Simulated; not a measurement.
# ZrSeS (1T monolayer): band gap by G0W0 on HSE06, part 2 of 2

Wanted: the fundamental gap of ZrSeS (1T monolayer) with a many-body correction, and what it costs.

HSE06, then G0W0 on it, plane waves, PAW. Known limits of the many-body steps: not at the basis limit; coarse mesh for a sheet; no spin-orbit coupling.

So far. Step 2 (The starting point: HSE06): The gap is indirect, with the least direct gap 0.77 eV higher.

In doubt: masses and optical values from hybrid runs of this build are listed as unsure, which bears on the screening that GW takes from such a start.

### Step 3. G0W0 on the 6×6×1 mesh

Now the one-shot GW correction: screening in the RPA, then the self-energy of the levels asked for. This step takes PAW set soft_1 files.

This step: G0W0 on HSE06, plane waves, PAW; PAW set soft_1.

input.yaml

```yaml
crystal:
  lattice:
    - [3.6593573383, 0.0, 0.0]
    - [-1.8296786691, 3.1690964165, 0.0]
    - [0.0, 0.0, 29.3]
  atoms:
    - { symbol: Zr, position: [0.0, 0.0, 0.5040605163] }
    - { symbol: S, position: [0.3333333333, 0.6666666667, 0.5518313678] }
    - { symbol: Se, position: [0.6666666667, 0.3333333333, 0.4481686322] }
  periodic: [true, true, false]
kpoints:
  mp_grid: { grid: [6, 6, 1] }
hamiltonian:
  xc: hse06
  pseudopotentials: { kind: paw, paw: { folder: soft_1 } }
scf:
  occupations: { method: fixed }
gw:
  n_empty_bands: 232
  ecut_chi: 45
  qp_bands: [v2, c2]
  qp_kpoints: band_edges
  screening: { model: contour_deformation }
```

Started as:

```sh
> dft run input.yaml --threads 4 --pin off --max-ram 17510MiB --backend cpu --events-out ev --progress --plain --runs-dir out
```

Numbers of over 12 decimals in the logs are rounded to 6 here.

The log of the run:

```text
[...]
Crystal: 3 atoms, lattice volume = 339.788 Å³
Basis set: ecut = 420 eV, 6577 PW (Γ)
Bands: 21, of which v1, the nominal top of the filled ones, is band 17 counted from 1 (16 counted from 0)
Symmetry: 6 space group operations
[...]
k-points: 7 of 36 (time reversal used)
[...]
SCF iter   8: F=-10559.330831 eV  HF=-10559.330837 eV  |F-HF|=5.24e-6  |Δ(HF+E_count)|=   3.34e-5  Δρ=8.25e-5  dr2=1.70e-5  ethr=4.98e-7  ⟨swp⟩=2.9  Hψ=338  notcnv=0
SCF 1 stopped early in 8 iterations: F = -10559.330831 eV  dr2 = 1.70e-5
[...]
Frozen-core exchange: fock
SCF iter   1: F=—  HF=-10564.015149 eV  |F-HF|=—  |Δ(HF+E_count)|=         —  Δρ=4.00e-3  dr2=1.83e-1  ethr=4.99e-7  ⟨swp⟩=12.0  Hψ=908  notcnv=1
[...]
SCF iter   7: F=-10563.980245 eV  HF=-10563.980246 eV  |F-HF|=8.81e-7  |Δ(HF+E_count)|=   2.19e-6  Δρ=1.20e-5  dr2=5.31e-6  ethr=6.15e-8  ⟨swp⟩=4.0  Hψ=431  notcnv=0
SCF 2 stopped early in 7 iterations: F = -10563.980245 eV  dr2 = 5.31e-6
hybrid outer 1: dexx = +1.430e-2 eV, tail = 7.83e-5 eV
[...]
Frozen-core exchange: fock
SCF iter   1: F=—  HF=-10563.980363 eV  |F-HF|=—  |Δ(HF+E_count)|=         —  Δρ=3.56e-5  dr2=1.19e-5  ethr=1.15e-6  ⟨swp⟩=2.4  Hψ=332  notcnv=0
[...]
SCF iter   4: F=-10563.980364 eV  HF=-10563.980364 eV  |F-HF|=1.87e-8  |Δ(HF+E_count)|=   1.29e-7  Δρ=2.23e-6  dr2=2.61e-8  ethr=3.87e-11  ⟨swp⟩=4.6  Hψ=818  notcnv=0
SCF 3 converged in 4 iterations: F = -10563.980364 eV  dr2 = 2.61e-8
[...]
NSCF: frozen V_eff on 7 k-points
Exchange-term sweep: 0 of 7 (spin, k) points
Exchange-term sweep: 1 of 7 (spin, k) points
Exchange-term sweep: 2 of 7 (spin, k) points
Exchange-term sweep: 3 of 7 (spin, k) points
Exchange-term sweep: 4 of 7 (spin, k) points
Exchange-term sweep: 5 of 7 (spin, k) points
Exchange-term sweep: 6 of 7 (spin, k) points
Exchange-term sweep: 7 of 7 (spin, k) points
G₀W₀ screening: q 1/7
[... further progress lines ...]
[...]
Free energy (F): -10563.980364 eV
Frozen-core exchange: fock
[...]
Internal energy: -10563.980364 eV  (E = F + TS)
E sigma→0 (E₀):  -10563.980364 eV
Fermi energy:    -6.253329 eV
[...]
--- Band table (eV; the first three rows and the last of 7) ---
  k-point 0: bands = [... 13 lower, -9.5663, -7.7098, -6.2533, -6.2533, -4.2496, -4.2496]
  k-point 1: bands = [... 13 lower, -9.4405, -8.0467, -7.1951, -6.9354, -4.3054, -3.3965]
  k-point 2: bands = [... 13 lower, -9.4352, -9.3704, -7.6577, -7.4269, -4.8119, -2.5829]
  k-point 6: bands = [... 13 lower, -10.1678, -8.9316, -8.6363, -8.6114, -3.3177, -2.8315]
  the weakly bound empty levels are not read free of the cell's end (exact_exchange)
  guard bands above this table: 2 of the run's 21 bands. The solve was not asked for them (output.publish_guard_bands: true or output.eigenvalues: true publishes all)
--- G₀W₀: contour deformation, 7 samples at zero and on the imaginary axis and 2 off it, 36 q-points, 232 empty bands' worth ---
  eigenvalues of the whole cell's RPA ε∞ on this k-mesh (on a slab, of 1 + 4πα/V) = 1.1578, 3.0999, 3.0999; static W/v taken at q = 0 is 0.527285
  gw.qp_kpoints: band_edges: 6 of 7 stored k-points solved, in 1 pass; an edge of the gap read off the rows below is read off those points alone
    valence top: of the k-points left out ik 5 came nearest to being solved in a further pass, in band 17 (counted from 1, as in the quasiparticle table): it holds the edge there only if its correction is more favourable than any solved in that band by at least 1.740 eV; those differ by 0.088 eV
    conduction bottom: of the k-points left out ik 5 came nearest to being solved in a further pass, in band 18 (counted from 1, as in the quasiparticle table): it holds the edge there only if its correction is more favourable than any solved in that band by at least 0.895 eV; those differ by 0.073 eV
    ik  band        ε_KS         Σx   Σc(E_QP)       V_xc       Z   E_QP_lin       E_QP  E_QP is
     0    16     -6.2533   -17.7576     1.5772   -16.2928  0.7581    -6.1412    -6.1409  root
     0    17     -6.2533   -17.7576     1.5772   -16.2928  0.7581    -6.1412    -6.1409  root
     0    18     -4.2496   -10.1599    -4.2352   -15.0916  0.7475    -3.5359    -3.5531  root
     0    19     -4.2496   -10.1599    -4.2352   -15.0916  0.7475    -3.5359    -3.5531  root
     1    16     -7.1951   -17.2137     1.9559   -15.2757  0.7464    -7.1772    -7.1772  root
     1    17     -6.9354   -17.2442     1.4766   -15.8473  0.7514    -6.8558    -6.8556  root
     1    18     -4.3054    -9.9296    -4.0000   -14.5955  0.7493    -3.6240    -3.6394  root
     1    19     -3.3965   -10.5977    -4.3357   -15.6160  0.7341    -2.6945    -2.7139  root
     2    16     -7.6577   -17.4618     2.1022   -15.3931  0.7396    -7.6243    -7.6242  root
     2    17     -7.4269   -17.5100     1.8159   -15.7573  0.7454    -7.3638    -7.3636  root
     2    18     -4.8119    -9.5753    -3.7304   -13.9413  0.7544    -4.1632    -4.1764  root
     2    19     -2.5829   -10.5748    -4.9219   -16.1660  0.7189    -1.8946    -1.9137  root
     3    16     -8.0580   -17.3968     2.2172   -15.1848  0.7335    -8.0529    -8.0529  root
     3    17     -7.4507   -17.7469     1.9837   -15.8241  0.7459    -7.3899    -7.3898  root
     3    18     -5.0242    -9.7021    -3.5951   -13.9380  0.7555    -4.3703    -4.3834  root
     3    19     -2.2879   -10.8812    -5.2254   -16.8018  0.7172    -1.5701    -1.5927  root
     4    16     -8.0472   -17.1116     1.8113   -15.3741  0.7323    -7.9736    -7.9733  root
     4    17     -7.2843   -17.6331     2.0373   -15.6422  0.7442    -7.2379    -7.2378  root
     4    18     -3.9205    -9.7546    -4.2000   -14.5907  0.7426    -3.2683    -3.2843  root
     4    19     -3.4991   -10.0528    -4.0172   -14.7179  0.7388    -2.8353    -2.8513  root
     6    16     -8.6363   -17.6220     2.2517   -15.4434  0.7173    -8.5633    -8.5631  root
     6    17     -8.6114   -17.5853     2.4993   -15.1104  0.7214    -8.5870    -8.5869  root
     6    18     -3.3177    -9.6371    -4.7059   -14.9668  0.7352    -2.6771    -2.6939  root
     6    19     -2.8315   -10.3662    -4.5295   -15.5564  0.7221    -2.1549    -2.1707  root
```

Wall time 5.6 min (4 threads of Arm Neoverse V1, shared host); peak memory 4.8 GiB.

This step gave:

```
bands summed                                 : 249
plane waves in the screening matrix          : 201
q-points in the mesh                         : 36
G0W0 gap on the mesh                         : 1.757 eV
k of the valence top                         : 0, 0, 0
k of the conduction bottom                   : 0, -0.5, 0
starting gap on the mesh                     : 1.229 eV
Z at the valence top                         : 0.7581
Z at the conduction bottom                   : 0.7555
least direct G0W0 gap on the computed points : 2.588 eV
```

The gap on the mesh goes from 1.23 eV to 1.76 eV, a correction of +0.53 eV. Between the two edge states, bare exchange in place of the xc potential would open the gap by 5.70 eV, and correlation takes back 5.17 eV.

Limits: finite bands, cutoff and mesh; coarse mesh for a sheet; no spin-orbit coupling. v1 is the top filled band, c1 the lowest empty one. Levels before and after the correction, in eV, zero at the valence-band top of each column:

```
       conduction bottom  valence top
HSE06               1.23         0.00
 G0W0               1.76         0.00
```

```
               level  occupation  energy (eV)
HSE06        Γ v2-v1           2        0.000
HSE06        Γ c1-c2           0        2.004
HSE06  (0 -0.5 0) v2           2       -1.805
HSE06  (0 -0.5 0) v1           2       -1.197
HSE06  (0 -0.5 0) c1           0        1.229
HSE06  (0 -0.5 0) c2           0        3.965
 G0W0        Γ v2-v1           2        0.000
 G0W0        Γ c1-c2           0        2.588
 G0W0  (0 -0.5 0) v2           2       -1.912
 G0W0  (0 -0.5 0) v1           2       -1.249
 G0W0  (0 -0.5 0) c1           0        1.757
 G0W0  (0 -0.5 0) c2           0        4.548
```

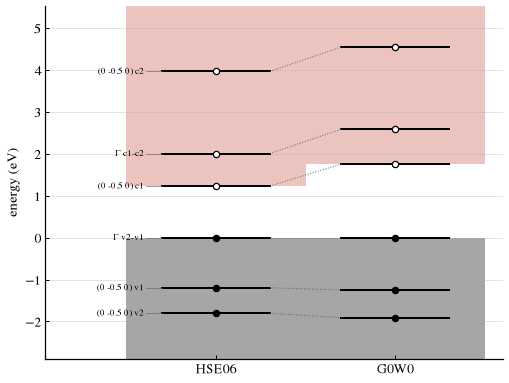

Levels before and after the correction. Shaded: valence and conduction bands. Filled marks are occupied levels, open marks empty ones.

The parts of the quasiparticle energy at the two band edges (eV; QP = start + Σx + Σc − Vxc):

```
 run               edge  start      Σx     Σc     Vxc     Z     QP
G0W0        valence top  -6.25  -17.76   1.58  -16.29  0.76  -6.14
G0W0  conduction bottom  -5.02   -9.70  -3.60  -13.94  0.76  -4.38
```

For a hybrid start, Vxc holds its share of exact exchange.

### Step 4. Outcome

```
HSE06 gap            : 1.23 eV, indirect
G0W0 gap on the mesh : 1.76 eV, from k = Γ to k = (0.000, -0.500, 0.000)
GW settings          : 6×6×1 mesh, 232 empty bands, screening to 45 eV, PAW set soft_1 files
known limits         : not at the basis limit; coarse mesh for a sheet; no spin-orbit coupling
```

What this shows: G0W0 changes the gap by +0.53 eV, from 1.23 eV to 1.76 eV on the mesh: the valence edge shifts by +0.11 eV and the conduction edge by +0.64 eV on the run's own scale; in a sheet such absolute shifts are far from their band limit. Z is 0.76 and 0.76 at the edges, as usual for well-defined quasiparticles. The GW step took 5.6 min, about 3.7 times the 91 s of the HSE06 step. Bands and cutoff are finite, so the gap is not at the basis limit. The miss can reach some tenths of an eV and take either sign; the mesh is an error of its own. The mesh in the plane is coarse for a sheet; gap and any exciton binding can still move on denser ones. The many-body steps are scalar-relativistic: spin-orbit coupling is not in them.

[Paths, hosts, dates, memory and timing lines, banners, echoed tables and standing remarks are left out of the program output.]

[Logs are printed without paths, hosts, clocks, repeated set-up lines and the standing remarks that a program may print on its own settings, such as how far it seeks lower states.]

[Runs of the session that timed out or met a known fault of the program may be left out.]

[Cells called generated may have been cut or substituted from an entry of the Crystallography Open Database or the Materials Project.]

[Hosts, paths, dates, database ids (printed as entryN), source tags and the programs' standing remarks are cut or masked in the printed files.]
